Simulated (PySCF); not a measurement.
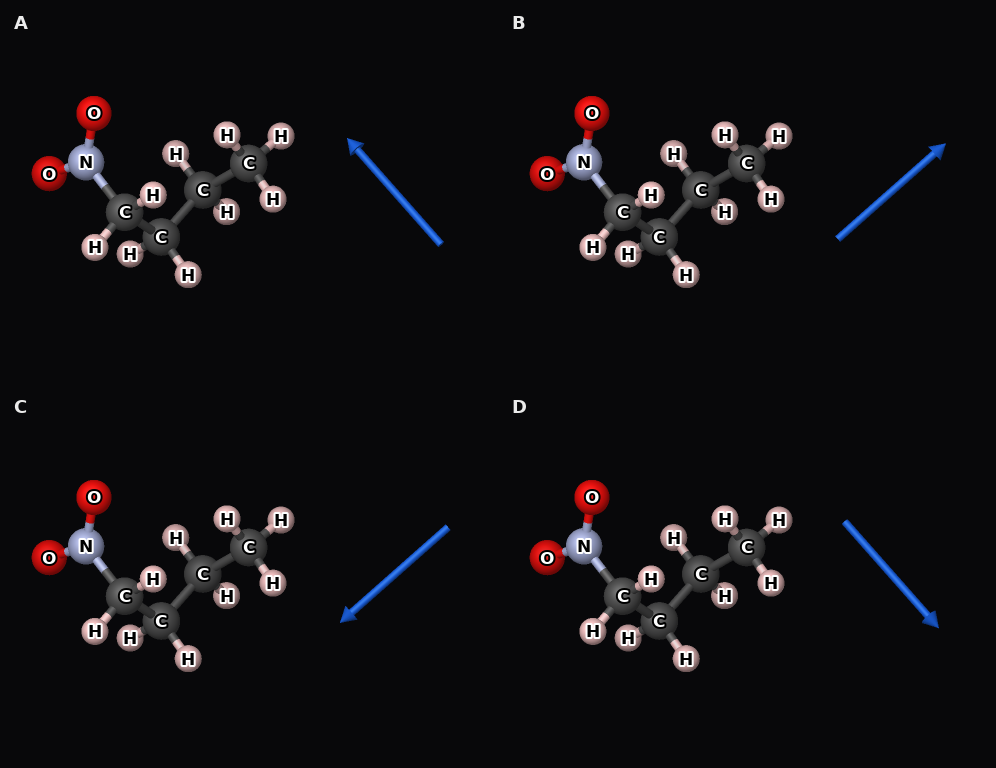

The same molecule four times, each with an arrow. The computed structure is the end point of a GFN2-xTB optimisation. No frequency run is at hand to confirm it as a minimum. Level of theory: B3LYP/pcJ-1, gas phase (PySCF 2.14.0).

### Which arrow points along the dipole moment, from the negative to the positive end?

D. The dipole moment is 3.63 D.

The B3LYP/pcJ-1 indirect spin-spin coupling run behind this (16 atoms in its input) took 43 s (wall time) on one thread (processor not recorded).
